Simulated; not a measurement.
## Molecular dynamics of SnSiH₆Cl₂ (part 1 of 5)

- system: SnSiH₆Cl₂
- method: RKS PBE/def2-SVP

It belongs to a series of runs on one base structure; here: dynamics from the highest image of the converged band.

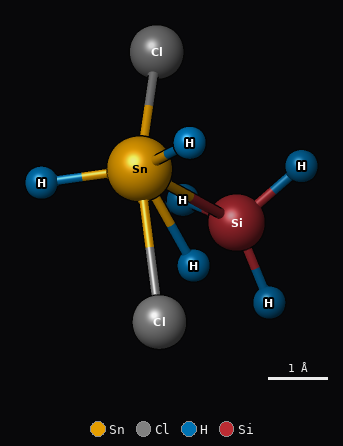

*The input geometry (ball-and-stick view, seen at a tilt). Sticks mark near contacts.*

Bond lengths as drawn: Cl–Sn 2.44 to 2.72 Å, H–Si 1.50 to 1.51 Å, H–Sn 1.71 to 2.05 Å and Si–Sn 2.90 Å.

**Input file**
```yaml
crystal:
  periodic: [false, false, false]
  atoms:
    - { symbol: Sn, position_ang: [0.11621, -0.124309, -0.012376] }
    - { symbol: Cl, position_ang: [0.719365, 0.587694, 2.539888] }
    - { symbol: H, position_ang: [1.435541, 0.789993, -0.607898] }
    - { symbol: H, position_ang: [-1.505521, 0.377346, 0.209904] }
    - { symbol: Cl, position_ang: [-0.175922, -1.713945, -1.836599] }
    - { symbol: Si, position_ang: [0.8532, -2.658321, 1.20091] }
    - { symbol: H, position_ang: [-0.43234, -3.374159, 0.928271] }
    - { symbol: H, position_ang: [1.947709, -2.983638, 0.2334] }
    - { symbol: H, position_ang: [1.313671, -2.941402, 2.608335] }
    - { symbol: H, position_ang: [0.730991, -0.979459, 1.748363] }
basis:
  gaussian: { orbitals: def2-SVP }
hamiltonian:
  xc: pbe
md:
  timestep: 0.5
  n_steps: 200
  ensemble: nve
  temperature: 300.0
  initial_velocities: maxwell_boltzmann
  seed: 6534
```

Hardware: 4 threads of Arm Neoverse V2, 24 GiB of memory available, shared host.

Launch command:
```bash
dft run input.yaml --threads 4 --pin off --max-ram 5120MiB --backend cpu --events-out ev --progress --plain --runs-dir out
```

**What the program printed**
```
Engine: dft, aarch64-unknown-linux-gnu
Functional definition: PBE
  parameter kappa = 0.804
  parameter beta = 0.06672455060314922
  exchange = pbe_x(kappa = kappa, mu = beta*pi^2/3)
  correlation = pbe_c(beta = beta)
1225 factors; their error is unknown
mean field evaluation 1: about -38824.9183 eV, gradient 2.2e1 eV
mean field evaluation 2: about -38822.8564 eV, gradient 3.5e1 eV
mean field evaluation 4: about -38826.4670 eV, gradient 2.7e0 eV
mean field evaluation 8: about -38826.4926 eV, gradient 8.2e-2 eV
mean field evaluation 16: about -38826.4288 eV, gradient 2.5e-5 eV
mean field -38826.42875189 eV, -1426.8449391332 hartree, gradient 2.5e-5 eV, S^2 0.000000; 0 other end points of the search recorded, 0 dependent functions left out
the calculation of the forces begins
reference -38826.42879398 eV, -1426.8449406801 hartree; 38, 38 occupied and 72, 72 virtual orbitals, 1225 factors
md step     0: t =     0.00 fs  T =   300.0 K  F+E_penalty+E_count = -38826.42875189 eV  E_kin = 0.310224 eV  conserved = -38826.11852789 eV  (26 SCF iters)
these checks for a lower state are left out or cut short: starts, cluster_reference, orbital_swaps, neighbouring_geometries, increment
1225 factors; their error is unknown
mean field -38826.42494805 eV, -1426.8447993449 hartree, gradient 1.3e-5 eV, S^2 0.000000; 0 other end points of the search recorded, 0 dependent functions left out
the calculation of the forces begins
reference -38826.42499009 eV, -1426.8448008899 hartree; 38, 38 occupied and 72, 72 virtual orbitals, 1225 factors
md step     1: t =     0.50 fs  T =   296.3 K  F+E_penalty+E_count = -38826.42494805 eV  E_kin = 0.306445 eV  conserved = -38826.11850322 eV  (29 SCF iters)
[... from here on the SCF iterations and repeated set-up lines of each step are left out, up to the last step ...]
md step     2: t =     1.00 fs  T =   285.2 K  F+E_penalty+E_count = -38826.41338153 eV  E_kin = 0.294947 eV  conserved = -38826.11843497 eV  (29 SCF iters)
md step     3: t =     1.50 fs  T =   267.7 K  F+E_penalty+E_count = -38826.39517443 eV  E_kin = 0.276839 eV  conserved = -38826.11833563 eV  (29 SCF iters)
md step     4: t =     2.00 fs  T =   245.4 K  F+E_penalty+E_count = -38826.37197026 eV  E_kin = 0.253750 eV  conserved = -38826.11822056 eV  (29 SCF iters)
md step     5: t =     2.50 fs  T =   220.1 K  F+E_penalty+E_count = -38826.34569499 eV  E_kin = 0.227593 eV  conserved = -38826.11810239 eV  (29 SCF iters)
md step     6: t =     3.00 fs  T =   193.7 K  F+E_penalty+E_count = -38826.31834258 eV  E_kin = 0.200351 eV  conserved = -38826.11799164 eV  (28 SCF iters)
md step     7: t =     3.50 fs  T =   168.2 K  F+E_penalty+E_count = -38826.29179927 eV  E_kin = 0.173903 eV  conserved = -38826.11789624 eV  (28 SCF iters)
md step     8: t =     4.00 fs  T =   145.0 K  F+E_penalty+E_count = -38826.26771648 eV  E_kin = 0.149897 eV  conserved = -38826.11781987 eV  (28 SCF iters)
md step     9: t =     4.50 fs  T =   125.4 K  F+E_penalty+E_count = -38826.24743510 eV  E_kin = 0.129671 eV  conserved = -38826.11776436 eV  (28 SCF iters)
md step    10: t =     5.00 fs  T =   110.4 K  F+E_penalty+E_count = -38826.23194418 eV  E_kin = 0.114214 eV  conserved = -38826.11773067 eV  (28 SCF iters)
md step    11: t =     5.50 fs  T =   100.7 K  F+E_penalty+E_count = -38826.22185918 eV  E_kin = 0.104139 eV  conserved = -38826.11772048 eV  (28 SCF iters)
md step    12: t =     6.00 fs  T =    96.4 K  F+E_penalty+E_count = -38826.21740052 eV  E_kin = 0.099667 eV  conserved = -38826.11773379 eV  (28 SCF iters)
md step    13: t =     6.50 fs  T =    97.3 K  F+E_penalty+E_count = -38826.21837891 eV  E_kin = 0.100605 eV  conserved = -38826.11777364 eV  (29 SCF iters)
md step    14: t =     7.00 fs  T =   102.8 K  F+E_penalty+E_count = -38826.22417908 eV  E_kin = 0.106340 eV  conserved = -38826.11783945 eV  (29 SCF iters)
md step    15: t =     7.50 fs  T =   112.0 K  F+E_penalty+E_count = -38826.23378073 eV  E_kin = 0.115855 eV  conserved = -38826.11792554 eV  (29 SCF iters)
md step    16: t =     8.00 fs  T =   123.6 K  F+E_penalty+E_count = -38826.24584245 eV  E_kin = 0.127818 eV  conserved = -38826.11802432 eV  (29 SCF iters)
md step    17: t =     8.50 fs  T =   136.1 K  F+E_penalty+E_count = -38826.25884843 eV  E_kin = 0.140727 eV  conserved = -38826.11812098 eV  (29 SCF iters)
md step    18: t =     9.00 fs  T =   148.1 K  F+E_penalty+E_count = -38826.27132697 eV  E_kin = 0.153126 eV  conserved = -38826.11820058 eV  (28 SCF iters)
md step    19: t =     9.50 fs  T =   158.4 K  F+E_penalty+E_count = -38826.28208227 eV  E_kin = 0.163832 eV  conserved = -38826.11825010 eV  (29 SCF iters)
md step    20: t =    10.00 fs  T =   166.5 K  F+E_penalty+E_count = -38826.29038715 eV  E_kin = 0.172124 eV  conserved = -38826.11826317 eV  (29 SCF iters)
md step    21: t =    10.50 fs  T =   172.0 K  F+E_penalty+E_count = -38826.29607463 eV  E_kin = 0.177833 eV  conserved = -38826.11824186 eV  (29 SCF iters)
md step    22: t =    11.00 fs  T =   175.3 K  F+E_penalty+E_count = -38826.29949901 eV  E_kin = 0.181303 eV  conserved = -38826.11819638 eV  (29 SCF iters)
md step    23: t =    11.50 fs  T =   177.2 K  F+E_penalty+E_count = -38826.30137518 eV  E_kin = 0.183233 eV  conserved = -38826.11814183 eV  (29 SCF iters)
md step    24: t =    12.00 fs  T =   178.4 K  F+E_penalty+E_count = -38826.30254388 eV  E_kin = 0.184450 eV  conserved = -38826.11809427 eV  (29 SCF iters)
md step    25: t =    12.50 fs  T =   179.5 K  F+E_penalty+E_count = -38826.30372754 eV  E_kin = 0.185662 eV  conserved = -38826.11806592 eV  (29 SCF iters)
md step    26: t =    13.00 fs  T =   181.1 K  F+E_penalty+E_count = -38826.30534035 eV  E_kin = 0.187278 eV  conserved = -38826.11806283 eV  (28 SCF iters)
md step    27: t =    13.50 fs  T =   183.1 K  F+E_penalty+E_count = -38826.30739217 eV  E_kin = 0.189307 eV  conserved = -38826.11808498 eV  (28 SCF iters)
md step    28: t =    14.00 fs  T =   185.1 K  F+E_penalty+E_count = -38826.30949539 eV  E_kin = 0.191369 eV  conserved = -38826.11812604 eV  (28 SCF iters)
md step    29: t =    14.50 fs  T =   186.4 K  F+E_penalty+E_count = -38826.31096705 eV  E_kin = 0.192792 eV  conserved = -38826.11817523 eV  (28 SCF iters)
md step    30: t =    15.00 fs  T =   186.4 K  F+E_penalty+E_count = -38826.31099864 eV  E_kin = 0.192779 eV  conserved = -38826.11821930 eV  (28 SCF iters)
md step    31: t =    15.50 fs  T =   184.3 K  F+E_penalty+E_count = -38826.30885934 eV  E_kin = 0.190614 eV  conserved = -38826.11824572 eV  (28 SCF iters)
md step    32: t =    16.00 fs  T =   179.7 K  F+E_penalty+E_count = -38826.30409251 eV  E_kin = 0.185846 eV  conserved = -38826.11824614 eV  (29 SCF iters)
md step    33: t =    16.50 fs  T =   172.6 K  F+E_penalty+E_count = -38826.29665966 eV  E_kin = 0.178445 eV  conserved = -38826.11821484 eV  (29 SCF iters)
md step    34: t =    17.00 fs  T =   163.3 K  F+E_penalty+E_count = -38826.28701194 eV  E_kin = 0.168857 eV  conserved = -38826.11815514 eV  (29 SCF iters)
md step    35: t =    17.50 fs  T =   152.8 K  F+E_penalty+E_count = -38826.27605257 eV  E_kin = 0.157979 eV  conserved = -38826.11807360 eV  (29 SCF iters)
md step    36: t =    18.00 fs  T =   142.2 K  F+E_penalty+E_count = -38826.26501585 eV  E_kin = 0.147032 eV  conserved = -38826.11798352 eV  (30 SCF iters)
md step    37: t =    18.50 fs  T =   132.8 K  F+E_penalty+E_count = -38826.25526907 eV  E_kin = 0.137370 eV  conserved = -38826.11789956 eV  (30 SCF iters)
md step    38: t =    19.00 fs  T =   126.0 K  F+E_penalty+E_count = -38826.24808868 eV  E_kin = 0.130254 eV  conserved = -38826.11783508 eV  (27 SCF iters)
md step    39: t =    19.50 fs  T =   122.5 K  F+E_penalty+E_count = -38826.24445207 eV  E_kin = 0.126652 eV  conserved = -38826.11779978 eV  (30 SCF iters)
md step    40: t =    20.00 fs  T =   122.9 K  F+E_penalty+E_count = -38826.24488408 eV  E_kin = 0.127086 eV  conserved = -38826.11779826 eV  (30 SCF iters)
md step    41: t =    20.50 fs  T =   127.2 K  F+E_penalty+E_count = -38826.24938272 eV  E_kin = 0.131553 eV  conserved = -38826.11782952 eV  (30 SCF iters)
md step    42: t =    21.00 fs  T =   134.9 K  F+E_penalty+E_count = -38826.25743203 eV  E_kin = 0.139544 eV  conserved = -38826.11788808 eV  (30 SCF iters)
md step    43: t =    21.50 fs  T =   145.2 K  F+E_penalty+E_count = -38826.26809098 eV  E_kin = 0.150127 eV  conserved = -38826.11796397 eV  (30 SCF iters)
md step    44: t =    22.00 fs  T =   156.8 K  F+E_penalty+E_count = -38826.28014259 eV  E_kin = 0.162097 eV  conserved = -38826.11804536 eV  (30 SCF iters)
md step    45: t =    22.50 fs  T =   168.4 K  F+E_penalty+E_count = -38826.29227648 eV  E_kin = 0.174155 eV  conserved = -38826.11812137 eV  (30 SCF iters)
md step    46: t =    23.00 fs  T =   179.0 K  F+E_penalty+E_count = -38826.30327420 eV  E_kin = 0.185093 eV  conserved = -38826.11818085 eV  (30 SCF iters)
md step    47: t =    23.50 fs  T =   187.6 K  F+E_penalty+E_count = -38826.31218114 eV  E_kin = 0.193966 eV  conserved = -38826.11821550 eV  (29 SCF iters)
md step    48: t =    24.00 fs  T =   193.6 K  F+E_penalty+E_count = -38826.31843360 eV  E_kin = 0.200212 eV  conserved = -38826.11822153 eV  (29 SCF iters)
md step    49: t =    24.50 fs  T =   197.0 K  F+E_penalty+E_count = -38826.32191771 eV  E_kin = 0.203717 eV  conserved = -38826.11820055 eV  (29 SCF iters)
md step    50: t =    25.00 fs  T =   198.0 K  F+E_penalty+E_count = -38826.32294281 eV  E_kin = 0.204783 eV  conserved = -38826.11816018 eV  (29 SCF iters)
md step    51: t =    25.50 fs  T =   197.3 K  F+E_penalty+E_count = -38826.32212196 eV  E_kin = 0.204009 eV  conserved = -38826.11811287 eV  (29 SCF iters)
md step    52: t =    26.00 fs  T =   195.4 K  F+E_penalty+E_count = -38826.32017767 eV  E_kin = 0.202104 eV  conserved = -38826.11807345 eV  (29 SCF iters)
md step    53: t =    26.50 fs  T =   193.1 K  F+E_penalty+E_count = -38826.31771592 eV  E_kin = 0.199662 eV  conserved = -38826.11805412 eV  (29 SCF iters)
md step    54: t =    27.00 fs  T =   190.5 K  F+E_penalty+E_count = -38826.31503787 eV  E_kin = 0.196977 eV  conserved = -38826.11806121 eV  (29 SCF iters)
md step    55: t =    27.50 fs  T =   187.6 K  F+E_penalty+E_count = -38826.31205079 eV  E_kin = 0.193960 eV  conserved = -38826.11809067 eV  (29 SCF iters)
md step    56: t =    28.00 fs  T =   183.9 K  F+E_penalty+E_count = -38826.30832464 eV  E_kin = 0.190194 eV  conserved = -38826.11813046 eV  (29 SCF iters)
md step    57: t =    28.50 fs  T =   179.0 K  F+E_penalty+E_count = -38826.30327843 eV  E_kin = 0.185115 eV  conserved = -38826.11816320 eV  (27 SCF iters)
md step    58: t =    29.00 fs  T =   172.4 K  F+E_penalty+E_count = -38826.29644356 eV  E_kin = 0.178271 eV  conserved = -38826.11817258 eV  (29 SCF iters)
md step    59: t =    29.50 fs  T =   164.0 K  F+E_penalty+E_count = -38826.28771394 eV  E_kin = 0.169566 eV  conserved = -38826.11814783 eV  (29 SCF iters)
md step    60: t =    30.00 fs  T =   154.2 K  F+E_penalty+E_count = -38826.27750482 eV  E_kin = 0.159416 eV  conserved = -38826.11808856 eV  (29 SCF iters)
md step    61: t =    30.50 fs  T =   143.9 K  F+E_penalty+E_count = -38826.26676574 eV  E_kin = 0.148762 eV  conserved = -38826.11800328 eV  (29 SCF iters)
md step    62: t =    31.00 fs  T =   134.4 K  F+E_penalty+E_count = -38826.25685184 eV  E_kin = 0.138944 eV  conserved = -38826.11790763 eV  (29 SCF iters)
md step    63: t =    31.50 fs  T =   127.1 K  F+E_penalty+E_count = -38826.24928938 eV  E_kin = 0.131472 eV  conserved = -38826.11781734 eV  (29 SCF iters)
md step    64: t =    32.00 fs  T =   123.6 K  F+E_penalty+E_count = -38826.24551289 eV  E_kin = 0.127764 eV  conserved = -38826.11774922 eV  (29 SCF iters)
md step    65: t =    32.50 fs  T =   124.7 K  F+E_penalty+E_count = -38826.24662277 eV  E_kin = 0.128910 eV  conserved = -38826.11771306 eV  (28 SCF iters)
md step    66: t =    33.00 fs  T =   131.1 K  F+E_penalty+E_count = -38826.25322789 eV  E_kin = 0.135517 eV  conserved = -38826.11771131 eV  (28 SCF iters)
md step    67: t =    33.50 fs  T =   142.8 K  F+E_penalty+E_count = -38826.26538614 eV  E_kin = 0.147645 eV  conserved = -38826.11774124 eV  (28 SCF iters)
md step    68: t =    34.00 fs  T =   159.4 K  F+E_penalty+E_count = -38826.28263326 eV  E_kin = 0.164835 eV  conserved = -38826.11779861 eV  (28 SCF iters)
md step    69: t =    34.50 fs  T =   180.1 K  F+E_penalty+E_count = -38826.30406551 eV  E_kin = 0.186191 eV  conserved = -38826.11787487 eV  (28 SCF iters)
md step    70: t =    35.00 fs  T =   203.6 K  F+E_penalty+E_count = -38826.32846040 eV  E_kin = 0.210498 eV  conserved = -38826.11796282 eV  (28 SCF iters)
md step    71: t =    35.50 fs  T =   228.6 K  F+E_penalty+E_count = -38826.35439611 eV  E_kin = 0.236340 eV  conserved = -38826.11805575 eV  (28 SCF iters)
md step    72: t =    36.00 fs  T =   253.6 K  F+E_penalty+E_count = -38826.38036488 eV  E_kin = 0.262217 eV  conserved = -38826.11814788 eV  (28 SCF iters)
md step    73: t =    36.50 fs  T =   277.2 K  F+E_penalty+E_count = -38826.40487537 eV  E_kin = 0.286643 eV  conserved = -38826.11823271 eV  (28 SCF iters)
md step    74: t =    37.00 fs  T =   298.1 K  F+E_penalty+E_count = -38826.42655565 eV  E_kin = 0.308250 eV  conserved = -38826.11830546 eV  (28 SCF iters)
md step    75: t =    37.50 fs  T =   315.2 K  F+E_penalty+E_count = -38826.44425291 eV  E_kin = 0.325893 eV  conserved = -38826.11835988 eV  (28 SCF iters)
md step    76: t =    38.00 fs  T =   327.6 K  F+E_penalty+E_count = -38826.45713882 eV  E_kin = 0.338751 eV  conserved = -38826.11838793 eV  (28 SCF iters)
md step    77: t =    38.50 fs  T =   335.0 K  F+E_penalty+E_count = -38826.46481637 eV  E_kin = 0.346430 eV  conserved = -38826.11838608 eV  (28 SCF iters)
md step    78: t =    39.00 fs  T =   337.5 K  F+E_penalty+E_count = -38826.46739227 eV  E_kin = 0.349041 eV  conserved = -38826.11835155 eV  (28 SCF iters)
md step    79: t =    39.50 fs  T =   335.8 K  F+E_penalty+E_count = -38826.46550786 eV  E_kin = 0.347221 eV  conserved = -38826.11828689 eV  (28 SCF iters)
md step    80: t =    40.00 fs  T =   330.8 K  F+E_penalty+E_count = -38826.46029116 eV  E_kin = 0.342091 eV  conserved = -38826.11820050 eV  (28 SCF iters)
md step    81: t =    40.50 fs  T =   324.1 K  F+E_penalty+E_count = -38826.45322019 eV  E_kin = 0.335115 eV  conserved = -38826.11810550 eV  (29 SCF iters)
md step    82: t =    41.00 fs  T =   317.1 K  F+E_penalty+E_count = -38826.44590943 eV  E_kin = 0.327892 eV  conserved = -38826.11801743 eV  (28 SCF iters)
md step    83: t =    41.50 fs  T =   311.3 K  F+E_penalty+E_count = -38826.43985886 eV  E_kin = 0.321908 eV  conserved = -38826.11795110 eV  (28 SCF iters)
md step    84: t =    42.00 fs  T =   307.8 K  F+E_penalty+E_count = -38826.43622226 eV  E_kin = 0.318307 eV  conserved = -38826.11791559 eV  (28 SCF iters)
md step    85: t =    42.50 fs  T =   307.3 K  F+E_penalty+E_count = -38826.43565850 eV  E_kin = 0.317746 eV  conserved = -38826.11791289 eV  (29 SCF iters)
md step    86: t =    43.00 fs  T =   309.8 K  F+E_penalty+E_count = -38826.43829700 eV  E_kin = 0.320359 eV  conserved = -38826.11793752 eV  (29 SCF iters)
md step    87: t =    43.50 fs  T =   315.1 K  F+E_penalty+E_count = -38826.44381580 eV  E_kin = 0.325836 eV  conserved = -38826.11797999 eV  (29 SCF iters)
md step    88: t =    44.00 fs  T =   322.6 K  F+E_penalty+E_count = -38826.45158842 eV  E_kin = 0.333558 eV  conserved = -38826.11803022 eV  (29 SCF iters)
md step    89: t =    44.50 fs  T =   331.5 K  F+E_penalty+E_count = -38826.46084505 eV  E_kin = 0.342764 eV  conserved = -38826.11808061 eV  (29 SCF iters)
md step    90: t =    45.00 fs  T =   341.1 K  F+E_penalty+E_count = -38826.47080277 eV  E_kin = 0.352676 eV  conserved = -38826.11812653 eV  (27 SCF iters)
md step    91: t =    45.50 fs  T =   350.6 K  F+E_penalty+E_count = -38826.48075006 eV  E_kin = 0.362585 eV  conserved = -38826.11816499 eV  (27 SCF iters)
md step    92: t =    46.00 fs  T =   359.6 K  F+E_penalty+E_count = -38826.49010051 eV  E_kin = 0.371905 eV  conserved = -38826.11819547 eV  (27 SCF iters)
md step    93: t =    46.50 fs  T =   367.7 K  F+E_penalty+E_count = -38826.49843076 eV  E_kin = 0.380217 eV  conserved = -38826.11821337 eV  (27 SCF iters)
md step    94: t =    47.00 fs  T =   374.6 K  F+E_penalty+E_count = -38826.50554023 eV  E_kin = 0.387326 eV  conserved = -38826.11821420 eV  (28 SCF iters)
md step    95: t =    47.50 fs  T =   380.4 K  F+E_penalty+E_count = -38826.51152111 eV  E_kin = 0.393328 eV  conserved = -38826.11819297 eV  (28 SCF iters)
md step    96: t =    48.00 fs  T =   385.5 K  F+E_penalty+E_count = -38826.51683145 eV  E_kin = 0.398687 eV  conserved = -38826.11814468 eV  (28 SCF iters)
md step    97: t =    48.50 fs  T =   391.0 K  F+E_penalty+E_count = -38826.52234871 eV  E_kin = 0.404279 eV  conserved = -38826.11806976 eV  (26 SCF iters)
md step    98: t =    49.00 fs  T =   397.8 K  F+E_penalty+E_count = -38826.52936050 eV  E_kin = 0.411387 eV  conserved = -38826.11797322 eV  (28 SCF iters)
md step    99: t =    49.50 fs  T =   407.7 K  F+E_penalty+E_count = -38826.53946827 eV  E_kin = 0.421600 eV  conserved = -38826.11786812 eV  (27 SCF iters)
md step   100: t =    50.00 fs  T =   422.2 K  F+E_penalty+E_count = -38826.55436755 eV  E_kin = 0.436591 eV  conserved = -38826.11777683 eV  (27 SCF iters)
md step   101: t =    50.50 fs  T =   442.7 K  F+E_penalty+E_count = -38826.57549485 eV  E_kin = 0.457767 eV  conserved = -38826.11772805 eV  (28 SCF iters)
md step   102: t =    51.00 fs  T =   469.8 K  F+E_penalty+E_count = -38826.60358398 eV  E_kin = 0.485835 eV  conserved = -38826.11774938 eV  (28 SCF iters)
md step   103: t =    51.50 fs  T =   503.2 K  F+E_penalty+E_count = -38826.63824673 eV  E_kin = 0.520389 eV  conserved = -38826.11785730 eV  (28 SCF iters)
md step   104: t =    52.00 fs  T =   541.3 K  F+E_penalty+E_count = -38826.67774152 eV  E_kin = 0.559696 eV  conserved = -38826.11804520 eV  (28 SCF iters)
md step   105: t =    52.50 fs  T =   581.0 K  F+E_penalty+E_count = -38826.71908511 eV  E_kin = 0.600804 eV  conserved = -38826.11828122 eV  (28 SCF iters)
md step   106: t =    53.00 fs  T =   618.9 K  F+E_penalty+E_count = -38826.75854344 eV  E_kin = 0.640028 eV  conserved = -38826.11851581 eV  (29 SCF iters)
md step   107: t =    53.50 fs  T =   651.5 K  F+E_penalty+E_count = -38826.79238902 eV  E_kin = 0.673691 eV  conserved = -38826.11869852 eV  (29 SCF iters)
md step   108: t =    54.00 fs  T =   675.9 K  F+E_penalty+E_count = -38826.81768896 eV  E_kin = 0.698899 eV  conserved = -38826.11878986 eV  (28 SCF iters)
md step   109: t =    54.50 fs  T =   690.6 K  F+E_penalty+E_count = -38826.83289941 eV  E_kin = 0.714124 eV  conserved = -38826.11877588 eV  (28 SCF iters)
md step   110: t =    55.00 fs  T =   695.7 K  F+E_penalty+E_count = -38826.83810003 eV  E_kin = 0.719433 eV  conserved = -38826.11866676 eV  (29 SCF iters)
md step   111: t =    55.50 fs  T =   692.8 K  F+E_penalty+E_count = -38826.83485556 eV  E_kin = 0.716365 eV  conserved = -38826.11849045 eV  (28 SCF iters)
md step   112: t =    56.00 fs  T =   684.2 K  F+E_penalty+E_count = -38826.82578869 eV  E_kin = 0.707504 eV  conserved = -38826.11828516 eV  (28 SCF iters)
```

The PBE/def2-SVP dynamics run behind this (10 atoms in its input) took 3.3 min (wall time) on 4 threads of Arm Neoverse V2. The machine was shared, and the program was a development build.
